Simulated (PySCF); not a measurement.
# Si2H4OF2 (SMILES O[SiH](F)[SiH2]F) at 6 levels

We compute a comparison of 6 runs (HF/3-21G, HF/def2-SVP, B3LYP/6-31G*, PBE0/def2-SVP, r2SCAN/6-31+G*, B3LYP/aug-cc-pVDZ) of Si2H4OF2. Input form: a Python script.

Program for the calculation: PySCF 2.14.0.

## (1) The structure to begin with

Si2H4OF2: 9 atoms, total charge 0, spin state singlet. SMILES: `O[SiH](F)[SiH2]F`. Geometry: relaxed at PBE0-D4/def2-TZVP. This is one conformer, not always the lowest.

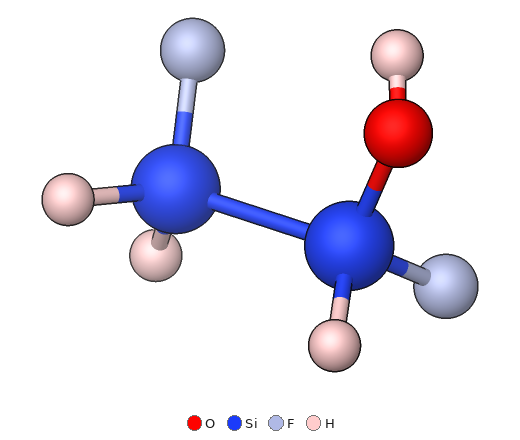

The structure, seen from a chosen angle (oxygen red, silicon blue, fluorine light blue, hydrogen pink).

## (2) Energy and gradient at HF/3-21G (run 1)

input.py

```python
from pyscf import gto, scf

mol = gto.M(
    atom='''
O      1.595496     3.338579    -0.916517
Si     1.831901     0.260404    -0.856235
F      1.864593    -0.868707    -3.663234
Si    -1.689415    -1.459624     1.262904
F     -4.032487     0.382859     0.630791
H     -0.026834     4.072171    -1.256857
H      4.317268    -0.309726     0.290640
H     -2.367827    -4.051384     0.428212
H     -1.325643    -1.451877     4.048360
''',
    basis='3-21g',
    max_memory=1860,
    verbose=4,
    unit='bohr',
)

mf = scf.RHF(mol)
mf.conv_tol = 1e-10
mf.kernel()
if not mf.converged:
    mf = mf.newton().run(mf.mo_coeff, mf.mo_occ)

energy = mf.e_tot
print(f'total energy: {energy:.8f} hartree')
grad = mf.nuc_grad_method().kernel()
mf.analyze()
```

Run with:

```bash
$ OMP_NUM_THREADS=1 python input.py
```

Standard output:

```text
PySCF version 2.14.0

[... 82 lines left out ...]
Two-electron Energy =                  637.123636566748019
[... 10 lines left out ...]
MO #7   energy= -6.165458865928    occ= 2
[... 8 lines left out ...]
MO #16  energy= -1.3623370458173   occ= 2
[... 8 lines left out ...]
MO #25  energy= -0.573778360521898 occ= 2
[... 8 lines left out ...]
MO #34  energy= 0.258350218771995  occ= 0
[... 8 lines left out ...]
MO #43  energy= 0.61315443274683   occ= 0
[... 8 lines left out ...]
MO #52  energy= 2.04406503310144   occ= 0
[... 8 lines left out ...]
MO #61  energy= 3.8474444275482    occ= 0
[... 73 lines left out ...]
Dipole moment(X, Y, Z, Debye): -0.25631, -0.88881,  1.53704
```

Run time: 2.2 s. Hardware: 1 thread of Arm Neoverse V1, shared host; peak memory 0.13 GiB.

## (3) Energy and gradient at HF/def2-SVP (run 2)

mol.xyz

```xyz
9

O      0.844300     1.766700    -0.485000
Si     0.969400     0.137800    -0.453100
F      0.986700    -0.459700    -1.938500
Si    -0.894000    -0.772400     0.668300
F     -2.133900     0.202600     0.333800
H     -0.014200     2.154900    -0.665100
H      2.284600    -0.163900     0.153800
H     -1.253000    -2.143900     0.226600
H     -0.701500    -0.768300     2.142300
```

calc.py

```python
# O[SiH](F)[SiH2]F
from pyscf import gto, scf

molecule = gto.Mole()
molecule.atom = 'mol.xyz'
molecule.verbose = 4
molecule.basis = 'def2-svp'
molecule.charge = 0
molecule.max_memory = 1860
molecule.build()

myscf = scf.RHF(molecule)
myscf.conv_tol = 1e-10
myscf.kernel()
if not myscf.converged:
    myscf = myscf.newton().run(myscf.mo_coeff, myscf.mo_occ)

energy = myscf.e_tot
print('E(%s) = %.9f' % ('HF', energy))
grad = myscf.nuc_grad_method().kernel()
myscf.analyze()
```

Run with:

```bash
$ OMP_NUM_THREADS=1 python calc.py
```

Standard output:

```text
PySCF version 2.14.0

[... 65 lines left out ...]
converged SCF energy = -853.684216329768
[... 27 lines left out ...]
MO #7   energy= -6.1762024324735   occ= 2
[... 12 lines left out ...]
MO #20  energy= -0.681569820435787 occ= 2
[... 12 lines left out ...]
MO #33  energy= 0.202413843731757  occ= 0
[... 12 lines left out ...]
MO #46  energy= 0.637327168182818  occ= 0
[... 12 lines left out ...]
MO #59  energy= 1.18182800272503   occ= 0
[... 12 lines left out ...]
MO #72  energy= 1.80205037342978   occ= 0
[... 12 lines left out ...]
MO #85  energy= 3.21645207799574   occ= 0
[... 12 lines left out ...]
MO #98  energy= 4.07908369446544   occ= 0
[... 110 lines left out ...]
Dipole moment(X, Y, Z, Debye): -0.19094, -0.50566,  1.28490
```

Run time: 7.5 s. Hardware: 1 thread of Arm Neoverse V1, shared host; peak memory 0.21 GiB.

## (4) Energy and forces at B3LYP/6-31G(d) (spherical functions) (run 3)

calc.py

```python
from pyscf import gto, dft

system = gto.M(
    atom='''
O    0.844300   1.766700  -0.485000
Si   0.969400   0.137800  -0.453100
F    0.986700  -0.459700  -1.938500
Si  -0.894000  -0.772400   0.668300
F   -2.133900   0.202600   0.333800
H   -0.014200   2.154900  -0.665100
H    2.284600  -0.163900   0.153800
H   -1.253000  -2.143900   0.226600
H   -0.701500  -0.768300   2.142300
''',
    basis='6-31g*',
    spin=0,
    charge=0,
    verbose=3,
    max_memory=1860,
)

mf = dft.RKS(system, xc='b3lyp')
mf.grids.level = 5
mf.conv_tol = 1e-10
mf.kernel()
if not mf.converged:
    mf = mf.newton().run(mf.mo_coeff, mf.mo_occ)

etot = mf.e_tot
print('Final energy', etot)
grad = mf.nuc_grad_method().kernel()
mf.analyze()
```

Run with:

```bash
$ OMP_NUM_THREADS=1 python calc.py
```

Standard output:

```text
converged SCF energy = -856.437792808644
[... 18 lines left out ...]
MO #9   energy= -3.68775438279198  occ= 2
[... 10 lines left out ...]
MO #20  energy= -0.457000145553011 occ= 2
[... 10 lines left out ...]
MO #31  energy= 0.00803990452798597 occ= 0
[... 10 lines left out ...]
MO #42  energy= 0.316433622346531  occ= 0
[... 10 lines left out ...]
MO #53  energy= 0.788982051823709  occ= 0
[... 10 lines left out ...]
MO #64  energy= 1.29533738769137   occ= 0
[... 10 lines left out ...]
MO #75  energy= 1.83844370843964   occ= 0
[... 10 lines left out ...]
MO #86  energy= 2.86006179867858   occ= 0
[... 10 lines left out ...]
Dipole moment(X, Y, Z, Debye): -0.34904, -0.25636,  0.95447
```

It took 39 s on 1 thread of Arm Neoverse V1, shared host; peak memory 0.84 GiB.

Runs 4 to 5 aren't shown in full; the table further down has their settings and results.

## (5) Energy and gradient at B3LYP/aug-cc-pVDZ (run 6)

job.py

```python
import pyscf.grad
from pyscf import gto, dft

molecule = gto.M(
    atom='''
O    0.844300   1.766700  -0.485000
Si   0.969400   0.137800  -0.453100
F    0.986700  -0.459700  -1.938500
Si  -0.894000  -0.772400   0.668300
F   -2.133900   0.202600   0.333800
H   -0.014200   2.154900  -0.665100
H    2.284600  -0.163900   0.153800
H   -1.253000  -2.143900   0.226600
H   -0.701500  -0.768300   2.142300
''',
    spin=0,
    max_memory=1860,
    charge=0,
    verbose=4,
    basis='aug-cc-pvdz',
)

calc0 = dft.RKS(molecule, xc='b3lyp')
calc0.conv_tol = 1e-10
calc0.grids.level = 5
calc0.kernel()
if not calc0.converged:
    calc0 = calc0.newton().run(calc0.mo_coeff, calc0.mo_occ)

energy = calc0.e_tot
print('E(%s) = %.9f' % ('B3LYP', energy))
grad = calc0.Gradients().kernel()
calc0.analyze()
```

Run with:

```bash
$ OMP_NUM_THREADS=1 python job.py
```

Standard output:

```text
PySCF version 2.14.0

[... 98 lines left out ...]
Two-electron Coulomb Energy =          708.744124360398928
[... 21 lines left out ...]
MO #19  energy= -0.522076162763721 occ= 2
[... 19 lines left out ...]
MO #39  energy= 0.0526213359415866 occ= 0
[... 19 lines left out ...]
MO #59  energy= 0.246354299769039  occ= 0
[... 19 lines left out ...]
MO #79  energy= 0.471351563797754  occ= 0
[... 19 lines left out ...]
MO #99  energy= 0.826162254162647  occ= 0
[... 19 lines left out ...]
MO #119 energy= 1.36324074188517   occ= 0
[... 19 lines left out ...]
MO #139 energy= 2.11164046175904   occ= 0
[... 19 lines left out ...]
MO #159 energy= 4.64661195914711   occ= 0
[... 171 lines left out ...]
Dipole moment(X, Y, Z, Debye): -0.16520, -0.34501,  1.13381
```

Run time: 1.8 min. Hardware: 1 thread of Arm Neoverse V1, shared host; peak memory 1.9 GiB.

## (6) All runs side by side

| run | level | integration grid | energy (Eh) | dipole moment (D) | HOMO energy (eV) | LUMO energy (eV) | wall time |
| --- | --- | --- | --- | --- | --- | --- | --- |
| 1 | HF/3-21G | – | -849.508185 | 1.79 | -11.30 | 2.72 | 2.2 s |
| 2 | HF/def2-SVP | – | -853.684216 | 1.39 | -11.39 | 2.62 | 7.5 s |
| 3 | B3LYP/6-31G* (spherical functions) | 5 | -856.437793 | 1.05 | -7.81 | -0.88 | 39 s |
| 4 | PBE0/def2-SVP | 5 | -855.528869 | 1.03 | -8.15 | -0.74 | 40 s |
| 5 | r2SCAN/6-31+G* (spherical functions) | 5 | -856.250379 | 1.17 | -7.36 | -1.69 | 92 s |
| 6 | B3LYP/aug-cc-pVDZ | 5 | -856.521019 | 1.20 | -8.11 | -1.46 | 1.8 min |

## (7) What came out

| quantity | value |
| --- | --- |
| run 6: total energy | -856.52102 Eh |
| run 6: dipole moment | 1.20 D |
| run 6: HOMO energy | -8.11 eV |
| run 6: LUMO energy | -1.46 eV |
| run 6: HOMO–LUMO gap | 6.65 eV |
| run 6: largest force on an atom | 1.783 eV/Å |

What this shows: The dipole moment (its size) runs from 1.03 D (PBE0/def2-SVP) to 1.79 D (HF/3-21G). The two ends differ in method and basis. The HOMO–LUMO gap runs from 5.67 eV (r2SCAN/6-31+G*) to 14.01 eV (HF/3-21G). Totals of different functionals can't be ranked against each other. All runs together took 4.9 min, the longest 1.8 min.
